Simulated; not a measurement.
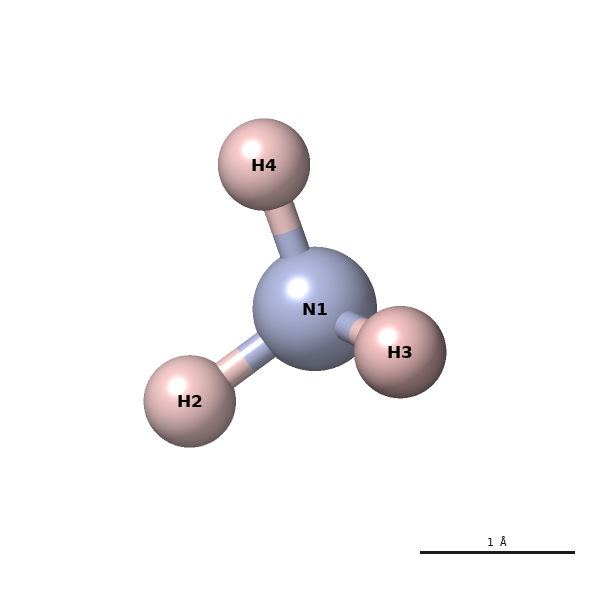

Atoms carry their numbers in the input. The geometry was computed by an optimisation with PBE0-D4/def2-TZVP.

Q: Describe the coordination of atom 1.

A: N1 has 3 neighbours (H2 at 1.01, H3 at 1.01, H4 at 1.01 Å); the arrangement is trigonal pyramidal.

Timing: a run of the PBE0-D4/def2-TZVP relaxation behind this (4 atoms in its input) took 0.75 s of wall time on 4 threads of Arm Neoverse V2. The host was shared, so the time is rough. The program was a development build.
